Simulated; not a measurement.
# Na3Se: the cost of one run

Computed with an electronic-structure code (DFT PBE, scalar-relativistic, plane waves, PAW, unless a step's input says otherwise).

1 further run of the same task is left out (it didn't finish).

## 1. The system as given

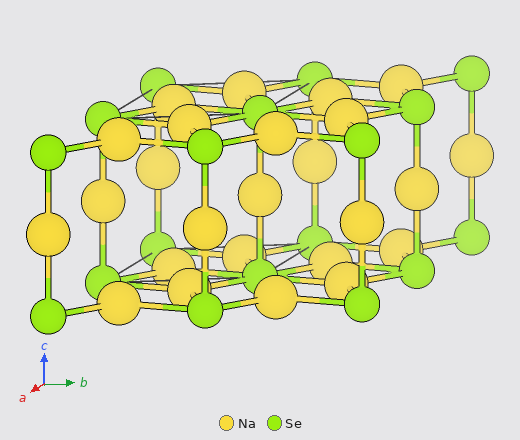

The starting structure, seen slightly off an axis (sodium yellow, selenium green). 2×2×1 cells are drawn. Atoms on the faces are drawn again on the opposite ones.

Structure file:

```xyz
4
Lattice="4.6582 0.0000 0.0000 -2.3291 4.0341 0.0000 0.0000 0.0000 4.9163" Properties=species:S:1:pos:R:3 pbc="T T T"
Na    0.0000    0.0000    2.4581
Na    0.0000    2.6894    0.0000
Na    2.3291    1.3447    0.0000
Se    0.0000    0.0000    0.0000
```

This is candidate A: Li3N type (P6/mmm, No. 191).

(A quick probe on a coarse mesh, which set the mesh and smearing, is not shown.)

## 3. Coarse relaxation (candidate A)

Contents of input.yaml:

```yaml
crystal:
  lattice:
    - [4.6582101886, 0.0, 0.0]
    - [-2.3291050943, 4.0341283596, 0.0]
    - [0.0, 0.0, 4.9162574666]
  atoms:
    - { symbol: Na, position: [0.0, 0.0, 0.5] }
    - { symbol: Na, position: [0.3333333333, 0.6666666667, 0.0] }
    - { symbol: Na, position: [0.6666666667, 0.3333333333, 0.0] }
    - { symbol: Se, position: [0.0, 0.0, 0.0] }
basis:
  ecutwfc: 420
kpoints:
  mp_grid: { grid: [6, 6, 4] }
hamiltonian:
  xc: pbe
scf:
  occupations: { method: gaussian, width: 0.1 }
  lower_state_search: "off"
output:
  forces: true
  stress: true
  eigenvalues: true
relax:
  adjacent_minimum: "off"
  f_tol: 0.04
  max_steps: 70
  cell: { stress_tol: 0.4 }
```

Started as:

```bash
dft run input.yaml --threads 1 --pin off --max-ram 2560MiB --backend cpu --events-out ev --progress --plain --runs-dir out
```

What time and memory should one allow on 1 thread of Arm Neoverse V1, shared host?

About 33 s, with a peak of 0.39 GiB.
